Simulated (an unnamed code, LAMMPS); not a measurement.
# Relaxing water on NaF(100), from a frame at 300 K (148 atoms), part 2 of 3

Aim: bring water on NaF(100), from a frame at 300 K (148 atoms) to a nearby minimum of the energy and see what moves.

unnamed code; Kohn-Sham DFT, PBE+D4, PAW (set soft_2), plane waves.

The cell: 32 Na, 32 F, 28 O and 56 H. The network of contacts between molecules at the start is that of the classical potential that made the cell. Only the Γ point is sampled, in a cell whose shortest periodic width is 9 Å.

So far. Step 3 (Single point at the start): Neighbours are counted within 1.21 Å (H-O), 2.73 Å (F-Na), 3.09 Å (Na-O).

**4. Relaxation**

The atoms are relaxed in the fixed cell, aiming at the force tolerance of the input.

Contents of input.yaml:

```yaml
crystal:
  lattice:
    - [9.26, 0.0, 0.0]
    - [0.0, 9.26, 0.0]
    - [0.0, 0.0, 19.3427]
  atoms:
    [... the 148 atom lines of step 3 ...]
kpoints:
  mp_grid: { grid: [1, 1, 1] }
hamiltonian:
  xc: pbe
  dispersion: d4
scf:
  occupations: { method: fixed }
output:
  forces: true
relax:
  f_tol: 0.05
  max_steps: 200
```

Run with:

```sh
> dft run input.yaml --threads 4 --pin off --max-ram 8192MiB --backend cpu --events-out ev --progress --plain --runs-dir out
```

Numbers of over 12 decimals in the logs are rounded to 6 here.

What it wrote:

```text
[...]
Crystal: 148 atoms, lattice volume = 1658.590 Å³
Basis set: ecut = 420 eV, 32389 PW (Γ), exchange–correlation on 128×128×270 points (8 copies of the dense FFT grid, shifted against one another)
Bands: 516, of which v1, the nominal top of the filled ones, is band 368 counted from 1 (367 counted from 0)
Symmetry: 1 space group operations
[...]
k-points: 1
[...]
SCF iter   1: F=—  HF=-90309.468615 eV  |F-HF|=—  |Δ(HF+E_count)|=         —  Δρ=2.15e-3  dr2=7.84e-2  ethr=1.77e-3  ⟨swp⟩=4.0  Hψ=1583  notcnv=0  defer=146
[...]
SCF iter   3: F=—  HF=-90309.400219 eV  |F-HF|=—  |Δ(HF+E_count)|=   1.39e-2  Δρ=4.42e-4  dr2=4.27e-3  ethr=2.36e-6  ⟨swp⟩=2.0  Hψ=589  notcnv=0  defer=113
automatic band count: iteration 3 solves 483 bands in place of 516: the levels show a gap, and the empty bands left out lie too high to hold charge; the band table lists the bands solved (type scf.n_extra_bands for more)
SCF iter   4: F=—  HF=-90309.399115 eV  |F-HF|=—  |Δ(HF+E_count)|=   1.10e-3  Δρ=1.53e-4  dr2=3.79e-4  ethr=5.81e-7  ⟨swp⟩=2.0  Hψ=581  notcnv=0  defer=113
[...]
SCF iter   6: F=-90309.399135 eV  HF=-90309.399141 eV  |F-HF|=5.11e-6  |Δ(HF+E_count)|=   4.23e-6  Δρ=3.23e-5  dr2=1.17e-5  ethr=8.49e-9  ⟨swp⟩=4.0  Hψ=1349  notcnv=0
SCF 1 converged in 6 iterations: F = -90309.399135 eV  dr2 = 1.17e-5
[...]
relax step   1: F+E_penalty+E_count = -90309.39913544 eV  Δ(F+E_penalty+E_count) = +0.000e0 eV  max|allowed force component| = 1.364e0 eV/Å  Δτ_max = 0.0000 Å  (6 SCF iters, dr2 threshold 6.25e-5 eV, accepted)
[... from here on, the SCF cycles and remarks between the steps are left out ...]
relax step   2: F+E_penalty+E_count = -90311.38193545 eV  Δ(F+E_penalty+E_count) = -1.983e0 eV  max|allowed force component| = 1.073e0 eV/Å  Δτ_max = 0.1947 Å  (6 SCF iters, dr2 threshold 1.00e-4 eV, accepted)
relax step   3: F+E_penalty+E_count = -90312.19658114 eV  Δ(F+E_penalty+E_count) = -8.146e-1 eV  max|allowed force component| = 1.323e0 eV/Å  Δτ_max = 0.1949 Å  (6 SCF iters, dr2 threshold 7.19e-5 eV, accepted)
relax step   4: F+E_penalty+E_count = -90312.80746630 eV  Δ(F+E_penalty+E_count) = -6.109e-1 eV  max|allowed force component| = 1.161e0 eV/Å  Δτ_max = 0.1948 Å  (6 SCF iters, dr2 threshold 1.00e-4 eV, accepted)
relax step   5: F+E_penalty+E_count = -90313.20667654 eV  Δ(F+E_penalty+E_count) = -3.992e-1 eV  max|allowed force component| = 8.152e-1 eV/Å  Δτ_max = 0.2000 Å  (6 SCF iters, dr2 threshold 1.00e-4 eV, accepted)
relax step   6: F+E_penalty+E_count = -90313.53990466 eV  Δ(F+E_penalty+E_count) = -3.332e-1 eV  max|allowed force component| = 1.039e0 eV/Å  Δτ_max = 0.1935 Å  (6 SCF iters, dr2 threshold 1.00e-4 eV, accepted)
relax step   7: F+E_penalty+E_count = -90313.72918592 eV  Δ(F+E_penalty+E_count) = -1.893e-1 eV  max|allowed force component| = 7.306e-1 eV/Å  Δτ_max = 0.1910 Å  (6 SCF iters, dr2 threshold 1.00e-4 eV, accepted)
relax step   8: F+E_penalty+E_count = -90313.84043737 eV  Δ(F+E_penalty+E_count) = -1.113e-1 eV  max|allowed force component| = 6.675e-1 eV/Å  Δτ_max = 0.1913 Å  (5 SCF iters, dr2 threshold 1.00e-4 eV, accepted)
relax step   9: F+E_penalty+E_count = -90313.95108046 eV  Δ(F+E_penalty+E_count) = -1.106e-1 eV  max|allowed force component| = 7.779e-1 eV/Å  Δτ_max = 0.1930 Å  (5 SCF iters, dr2 threshold 1.00e-4 eV, accepted)
relax step  10: F+E_penalty+E_count = -90314.06976121 eV  Δ(F+E_penalty+E_count) = -1.187e-1 eV  max|allowed force component| = 3.248e-1 eV/Å  Δτ_max = 0.1950 Å  (5 SCF iters, dr2 threshold 1.00e-4 eV, accepted)
relax step  11: F+E_penalty+E_count = -90314.19730675 eV  Δ(F+E_penalty+E_count) = -1.275e-1 eV  max|allowed force component| = 1.004e-1 eV/Å  Δτ_max = 0.2000 Å  (7 SCF iters, dr2 threshold 1.84e-5 eV, accepted)
relax step  12: F+E_penalty+E_count = -90314.26651440 eV  Δ(F+E_penalty+E_count) = -6.921e-2 eV  max|allowed force component| = 2.183e-1 eV/Å  Δτ_max = 0.1949 Å  (10 SCF iters, accepted)
relax step  13: F+E_penalty+E_count = -90314.30795900 eV  Δ(F+E_penalty+E_count) = -4.144e-2 eV  max|allowed force component| = 2.237e-1 eV/Å  Δτ_max = 0.1926 Å  (7 SCF iters, dr2 threshold 4.55e-6 eV, accepted)
relax step  14: F+E_penalty+E_count = -90314.33807364 eV  Δ(F+E_penalty+E_count) = -3.011e-2 eV  max|allowed force component| = 1.565e-1 eV/Å  Δτ_max = 0.1912 Å  (6 SCF iters, dr2 threshold 5.01e-5 eV, accepted)
relax step  15: F+E_penalty+E_count = -90314.35340525 eV  Δ(F+E_penalty+E_count) = -1.533e-2 eV  max|allowed force component| = 3.612e-1 eV/Å  Δτ_max = 0.1923 Å  (7 SCF iters, dr2 threshold 1.20e-5 eV, accepted)
relax step  16: F+E_penalty+E_count = -90314.37253027 eV  Δ(F+E_penalty+E_count) = -1.913e-2 eV  max|allowed force component| = 1.272e-1 eV/Å  Δτ_max = 0.0567 Å  (5 SCF iters, dr2 threshold 6.39e-5 eV, accepted)
relax step  17: F+E_penalty+E_count = -90314.36329438 eV  Δ(F+E_penalty+E_count) = +9.236e-3 eV  max|allowed force component| = 2.046e-1 eV/Å  Δτ_max = 0.2000 Å  (10 SCF iters, rejected (line search))
relax step  18: F+E_penalty+E_count = -90314.38658129 eV  Δ(F+E_penalty+E_count) = -1.405e-2 eV  max|allowed force component| = 2.963e-2 eV/Å  Δτ_max = 0.1000 Å  (10 SCF iters, accepted)
relax step  19: F+E_penalty+E_count = -90314.39228926 eV  Δ(F+E_penalty+E_count) = -5.708e-3 eV  max|allowed force component| = 1.360e-1 eV/Å  Δτ_max = 0.0965 Å  (10 SCF iters, accepted)
relax step  20: F+E_penalty+E_count = -90314.39431436 eV  Δ(F+E_penalty+E_count) = -2.025e-3 eV  max|allowed force component| = 4.099e-2 eV/Å  Δτ_max = 0.0423 Å  (8 SCF iters, accepted)
SCF converged after 8 iterations
Free energy (F): -90314.394314 eV
[...]
Internal energy: -90314.394314 eV  (E = F + TS)
E sigma→0 (E₀):  -90314.394314 eV
Fermi energy:    -0.760846 eV
[...]
--- Forces (eV/Å), atoms counted from 1 ---
  atom   1  Na     0.00093656     0.00146164    -0.00025935
  atom   2  F      0.00018137     0.00007918    -0.00065177
  atom   3  Na     0.00149913    -0.00005714    -0.00089664
  atom   4  F      0.00135278    -0.00123494     0.00017902
  atom   5  Na     0.00006431     0.00070083     0.00114804
  atom   6  F      0.00198239     0.00087883     0.00077895
  atom   7  Na    -0.00063554     0.00129915    -0.00452745
  atom   8  F     -0.00015120     0.00059591     0.00299558
  atom   9  Na     0.00038670     0.00034926    -0.00031183
  atom  10  F      0.00119921     0.00060197     0.00043870
  atom  11  Na     0.00175697    -0.00192518    -0.00341120
  atom  12  F     -0.00078882    -0.00010414     0.00038107
  atom  13  Na     0.00064631    -0.00020728     0.00137776
  atom  14  F     -0.00182356    -0.00018447    -0.00067885
[...]
atom 147  H     -0.00004596     0.00049224    -0.00375257
  atom 148  H     -0.00487927     0.00073044    -0.00163292
  max |Σ_I F_I| component: 1.87e-3 eV/Å
--- Relaxed structure (20 steps of the walk, 19 accepted, 0 SCFs on fresh bases) ---
  F+E_penalty+E_count = -90314.39431436 eV   max|allowed force component| = 4.099e-2 eV/Å
  atoms:
    - { symbol: Na, position: [0.012316, 0.000702536, -0.00498966] }
    - { symbol: F, position: [0.265398, 0.00071595, -0.016688] }
    - { symbol: Na, position: [0.015085, 0.252627, 0.115235] }
    - { symbol: F, position: [0.267486, 0.247753, 0.114724] }
[...]
- { symbol: H, position: [0.412013, 0.609208, 0.844810] }
```

Run time: 5.3 min. Hardware: 4 threads of Arm Neoverse V2, shared host; peak memory 2.2 GiB; 21 min of CPU time.

The steps of the relaxation:

| step | energy less that of the first step (eV) | largest force component (eV/Å) |
| --- | --- | --- |
| 1 | 0.0000 | 1.3636 |
| 2 | -1.9828 | 1.0726 |
| 3 | -2.7974 | 1.3229 |
| 4 | -3.4083 | 1.1613 |
| 5 | -3.8075 | 0.8152 |
| 6 | -4.1408 | 1.0395 |
| 7 | -4.3301 | 0.7306 |
| 8 | -4.4413 | 0.6675 |
| 9 | -4.5519 | 0.7779 |
| 10 | -4.6706 | 0.3248 |
| 11 | -4.7982 | 0.1004 |
| 12 | -4.8674 | 0.2183 |
| 13 | -4.9088 | 0.2237 |
| 14 | -4.9389 | 0.1565 |
| 15 | -4.9543 | 0.3612 |
| 16 | -4.9734 | 0.1272 |
| 17 | -4.9642 | 0.2046 |
| 18 | -4.9874 | 0.0296 |
| 19 | -4.9932 | 0.1360 |
| 20 | -4.9952 | 0.0410 |

Relaxation step 17 was tried and not accepted.

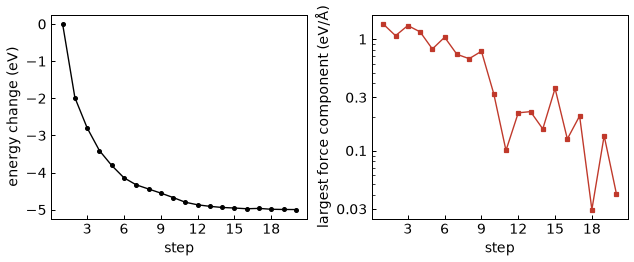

Energy and largest force along the relaxation.

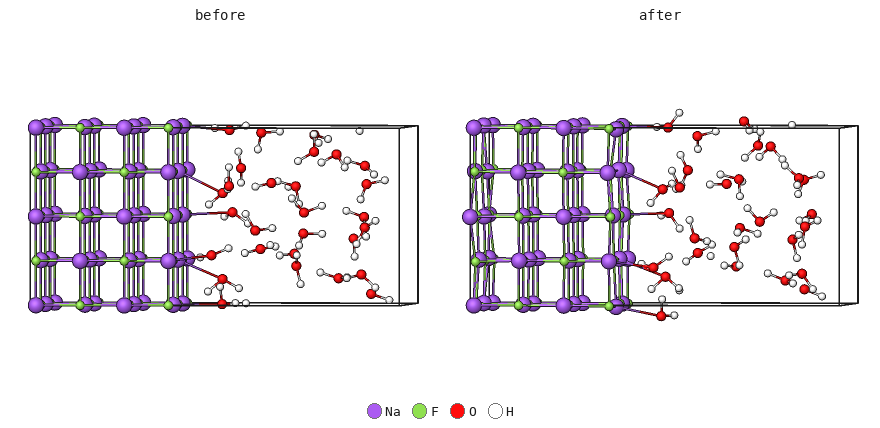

Before and after, at one scale. Bonds to atoms that aren't drawn are left out.

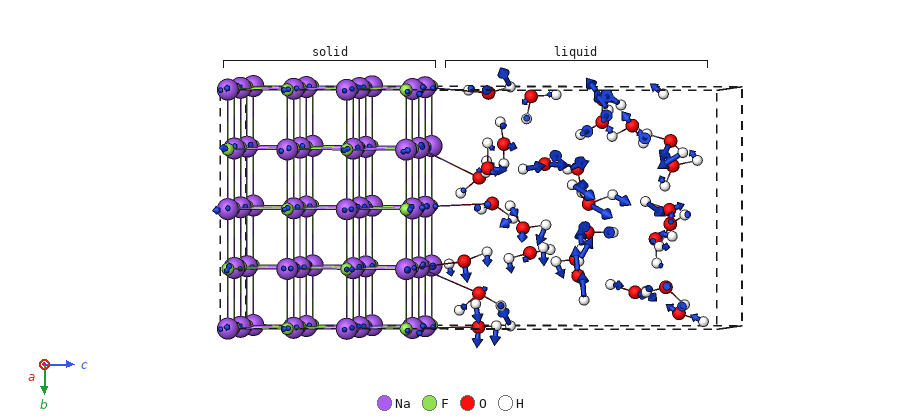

Displacements in the relaxation, scaled; the longest in the cell stands for 1.32 Å. Bonds to atoms that aren't drawn are left out. Some periodic images of atoms are drawn too.

The atoms that moved most (Å):

| atom | dx | dy | dz | length |
| --- | --- | --- | --- | --- |
| H111 | 0.827 | 0.498 | 0.908 | 1.325 |
| O110 | 0.747 | 0.460 | 0.906 | 1.261 |
| H72 | 0.851 | -0.686 | -0.254 | 1.122 |
| H94 | -0.469 | -0.973 | -0.117 | 1.086 |
| O80 | -1.019 | -0.307 | 0.100 | 1.069 |
| H121 | -0.547 | -0.510 | -0.760 | 1.066 |
| H100 | -0.103 | 0.557 | -0.889 | 1.054 |
| O119 | -0.510 | -0.696 | -0.596 | 1.049 |

The relaxation changed the energy by -33.8 meV/atom, and atoms moved by 0.49 Å r.m.s., 1.3 Å at most.

**5. Local order after relaxation**

Bonds before and after, by the cutoffs listed below:

| pair | bonds before | bonds after | mean before (Å) | mean after (Å) | spread before (Å) | spread after (Å) |
| --- | --- | --- | --- | --- | --- | --- |
| H-O | 56 | 56 | 1.000 | 0.992 | 0.000 | 0.008 |
| F-Na | 176 | 176 | 2.315 | 2.332 | 0.000 | 0.050 |
| Na-O | 9 | 10 | 2.610 | 2.506 | 0.131 | 0.082 |

Density 1.85 g/cm³, 11.21 Å³ an atom.

Pair distribution functions g(r), in bins of 0.2 Å:

| r (Å) | total | H-H | H-F | H-Na | H-O | F-F | F-Na |
| --- | --- | --- | --- | --- | --- | --- | --- |
| 0.90 | 3.04 | 0.00 | 0.00 | 0.00 | 21.25 | 0.00 | 0.00 |
| 1.10 | 0.46 | 0.00 | 0.00 | 0.00 | 3.21 | 0.00 | 0.00 |
| 1.30 | 0.00 | 0.00 | 0.00 | 0.00 | 0.00 | 0.00 | 0.00 |
| 1.50 | 0.47 | 3.27 | 0.00 | 0.00 | 0.00 | 0.00 | 0.00 |
| 1.70 | 0.96 | 1.44 | 0.77 | 0.00 | 4.38 | 0.00 | 0.00 |
| 1.90 | 0.24 | 0.00 | 0.32 | 0.00 | 1.34 | 0.00 | 0.00 |
| 2.10 | 0.29 | 1.76 | 0.00 | 0.00 | 0.29 | 0.00 | 0.00 |
| 2.30 | 2.46 | 3.89 | 0.00 | 0.33 | 0.16 | 0.00 | 19.50 |
| 2.50 | 0.49 | 1.79 | 0.00 | 0.12 | 0.07 | 0.00 | 1.39 |
| 2.70 | 0.56 | 0.76 | 0.05 | 0.39 | 0.23 | 0.00 | 0.00 |
| 2.90 | 0.40 | 0.63 | 0.04 | 0.47 | 0.99 | 0.00 | 0.00 |
| 3.10 | 0.84 | 0.95 | 0.49 | 0.58 | 3.17 | 0.13 | 0.00 |
| 3.30 | 2.44 | 1.21 | 0.40 | 0.34 | 2.65 | 18.35 | 0.00 |
| 3.50 | 0.86 | 1.86 | 0.52 | 0.30 | 1.82 | 0.54 | 0.00 |
| 3.70 | 0.73 | 2.08 | 0.27 | 0.27 | 1.63 | 0.00 | 0.00 |
| 3.90 | 0.86 | 1.81 | 0.39 | 0.24 | 1.75 | 0.00 | 1.68 |
| 4.10 | 1.28 | 1.88 | 0.52 | 0.42 | 1.27 | 0.00 | 5.85 |
| 4.30 | 0.75 | 1.62 | 0.58 | 0.42 | 1.65 | 0.00 | 0.04 |
| 4.50 | 0.78 | 1.67 | 0.38 | 0.38 | 1.29 | 0.74 | 0.00 |
| 4.70 | 1.11 | 1.53 | 0.37 | 0.33 | 1.73 | 3.81 | 0.00 |
| 4.90 | 0.81 | 1.56 | 0.67 | 0.55 | 1.73 | 0.22 | 0.00 |
| 5.10 | 1.48 | 1.31 | 0.62 | 0.55 | 1.43 | 0.00 | 8.20 |
| 5.30 | 1.19 | 1.35 | 0.30 | 0.46 | 1.68 | 0.00 | 5.25 |
| 5.50 | 0.73 | 1.36 | 0.47 | 0.80 | 1.15 | 0.37 | 0.24 |
| 5.70 | 1.54 | 1.46 | 0.51 | 0.56 | 1.36 | 8.91 | 0.00 |
| 5.90 | 0.85 | 1.58 | 0.43 | 0.70 | 1.42 | 0.86 | 0.00 |
| 6.10 | 0.76 | 1.33 | 0.64 | 0.70 | 1.44 | 0.00 | 0.00 |
| 6.30 | 0.75 | 1.07 | 0.95 | 0.60 | 1.23 | 0.00 | 0.00 |

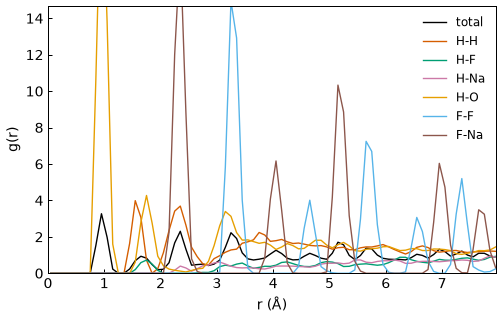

Pair distribution functions, lightly smoothed, with peaks cut at 14.

Bonds by pair of elements; cutoffs follow the first minimum of g(r), held within bounds set by covalent radii, and pairs that aren't listed don't count as bonded:

| pair A-B | cutoff (Å) | bonds | mean length (Å) | spread (Å) | shortest (Å) | B about A | A about B |
| --- | --- | --- | --- | --- | --- | --- | --- |
| H-O | 1.21 | 56 | 0.992 | 0.008 | 0.972 | 1 | 2 |
| F-Na | 2.88 | 176 | 2.33 | 0.05 | 2.24 | 5.5 | 5.5 |
| Na-O | 2.93 | 10 | 2.51 | 0.082 | 2.38 | 0.312 | 0.357 |

How many atoms have how many bonded neighbours:

| element | mean | 1 | 2 | 3 | 5 | 6 |
| --- | --- | --- | --- | --- | --- | --- |
| F | 5.5 | 0 | 0 | 0 | 16 | 16 |
| H | 1 | 56 | 0 | 0 | 0 | 0 |
| Na | 5.81 | 0 | 0 | 0 | 6 | 26 |
| O | 2.36 | 0 | 18 | 10 | 0 | 0 |

Bond angles, per cent of each kind in bins of 5°:

| angle (°) | Na-F-Na | F-Na-F | F-Na-O | H-O-H | H-O-Na |
| --- | --- | --- | --- | --- | --- |
| 60–65 | 0.0 | 0.0 | 4.0 | 0.0 | 10.0 |
| 65–70 | 0.0 | 0.0 | 10.0 | 0.0 | 0.0 |
| 70–75 | 0.0 | 0.0 | 0.0 | 0.0 | 20.0 |
| 75–80 | 0.0 | 0.0 | 0.0 | 0.0 | 5.0 |
| 80–85 | 0.8 | 1.2 | 8.0 | 0.0 | 0.0 |
| 85–90 | 39.5 | 41.0 | 14.0 | 0.0 | 5.0 |
| 90–95 | 39.0 | 37.5 | 10.0 | 0.0 | 0.0 |
| 95–100 | 0.8 | 0.2 | 12.0 | 0.0 | 5.0 |
| 100–105 | 0.0 | 0.0 | 10.0 | 39.3 | 5.0 |
| 105–110 | 0.0 | 0.0 | 4.0 | 60.7 | 0.0 |
| 110–115 | 0.0 | 0.0 | 6.0 | 0.0 | 10.0 |
| 115–120 | 0.0 | 0.0 | 2.0 | 0.0 | 10.0 |
| 120–125 | 0.0 | 0.0 | 0.0 | 0.0 | 10.0 |
| 125–130 | 0.0 | 0.0 | 0.0 | 0.0 | 10.0 |
| 130–135 | 0.0 | 0.0 | 0.0 | 0.0 | 0.0 |
| 135–140 | 0.0 | 0.0 | 0.0 | 0.0 | 5.0 |
| 140–145 | 0.0 | 0.0 | 0.0 | 0.0 | 0.0 |
| 145–150 | 0.0 | 0.0 | 0.0 | 0.0 | 5.0 |
| 150–155 | 0.0 | 0.0 | 4.0 | 0.0 | 0.0 |
| 155–160 | 0.0 | 0.0 | 6.0 | 0.0 | 0.0 |
| 160–165 | 0.0 | 0.0 | 4.0 | 0.0 | 0.0 |
| 165–170 | 0.8 | 0.8 | 4.0 | 0.0 | 0.0 |
| 170–175 | 3.0 | 3.8 | 2.0 | 0.0 | 0.0 |
| 175–180 | 16.3 | 15.5 | 0.0 | 0.0 | 0.0 |

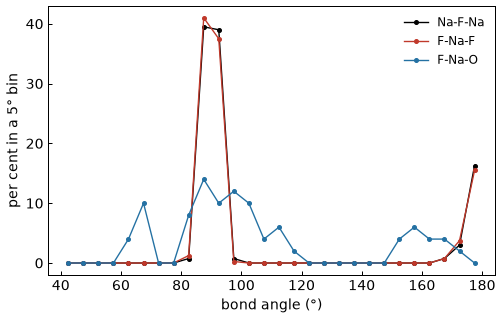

Distributions of the most common bond angles.

Bond angles (no mean is given where the spread exceeds 20°):

| angle | count | mean (°) | spread (°) |
| --- | --- | --- | --- |
| Na-F-Na | 400 | - | - |
| F-Na-F | 400 | - | - |
| F-Na-O | 50 | - | - |
| H-O-H | 28 | 106 | 2.1 |
| H-O-Na | 20 | - | - |

Hydrogen bonds between water molecules (O–O under 3.5 Å, H–O···O angle under 30°):

| hydrogen bonds to other water | molecules |
| --- | --- |
| 0 | 0 |
| 1 | 0 |
| 2 | 8 |
| 3 | 6 |
| 4 | 12 |
| 5 | 2 |

First shells of the ions:

| ion | count | shell | mean number |
| --- | --- | --- | --- |
| Na | 32 | water O within 3.1 A | 0.31 |

Bond length by coordination (bonds to H left out):

| element | coordination | atoms | mean bond length (Å) |
| --- | --- | --- | --- |
| F | 5 | 16 | 2.33 |
| F | 6 | 16 | 2.33 |
| Na | 5 | 6 | 2.31 |
| Na | 6 | 26 | 2.35 |
| O | 3 | 10 | 2.51 |

By these cutoffs 50 % of F atoms have 5 and as many 6, all H atoms have 1, 81 % of Na atoms have 6 and 64 % of O atoms have 2 bonded neighbours. The 28 water molecules hold 3.29 hydrogen bonds each to other water on average, with a mean O–O distance of 2.78 Å. Ion shells in this frame: Na 0.3 (water O within 3.1 Å).

[end of part 2 of 3]

[Logs are printed without paths, hosts, clocks, repeated set-up lines and the standing remarks that a program may print on its own settings, such as how far it seeks lower states.]

[Hosts, paths, dates, database ids (printed as entryN), source tags and the programs' standing remarks are cut or masked in the printed files.]
